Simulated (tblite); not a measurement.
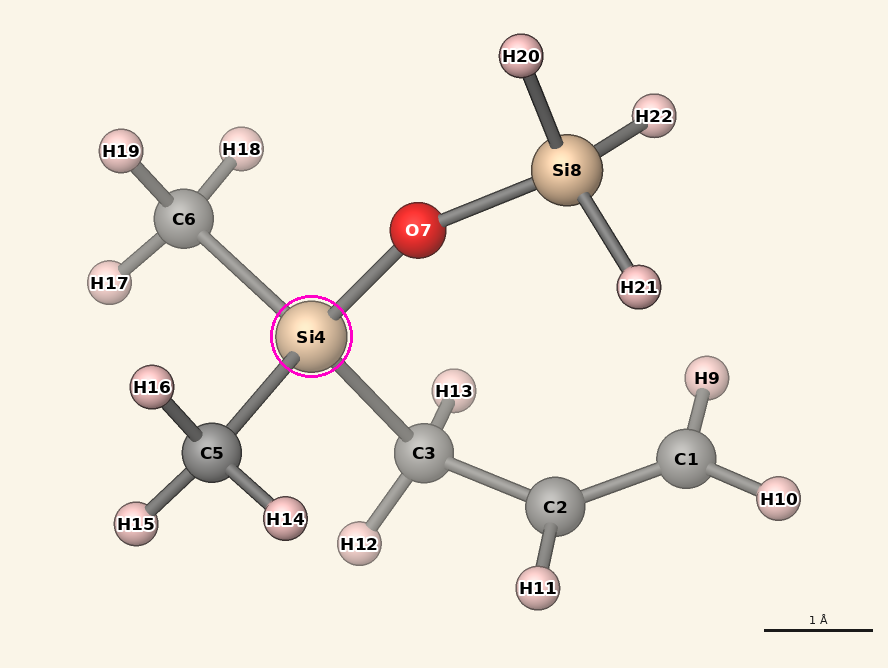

Orthographic view. Depth is shown by fading: the farther an atom, the more it takes the colour of the background. Computed geometry: GFN2-xTB optimisation. A GFN2-xTB frequency run at this geometry shows a minimum.

Name the neighbours of the circled atom.

Answer. The circled atom is Si4; it is bonded to C3, C5, C6, O7.

What is the shortest path along bonds from the circled atom to H9?

Answer. Si4–C3–C2–C1–H9, 4 bonds; through space the two are 4.00 Å apart.

Of C5 and H16, which is nearer the viewer?

Answer. H16; the bond to C5 points away from the viewer, so it looks shorter than its 1.09 Å.

The GFN2-xTB harmonic vibrations run behind this (22 atoms in its input) took 1.9 s of wall time on one thread of Arm Neoverse N1, with a peak memory of 0.18 GiB. The host was shared with other jobs.
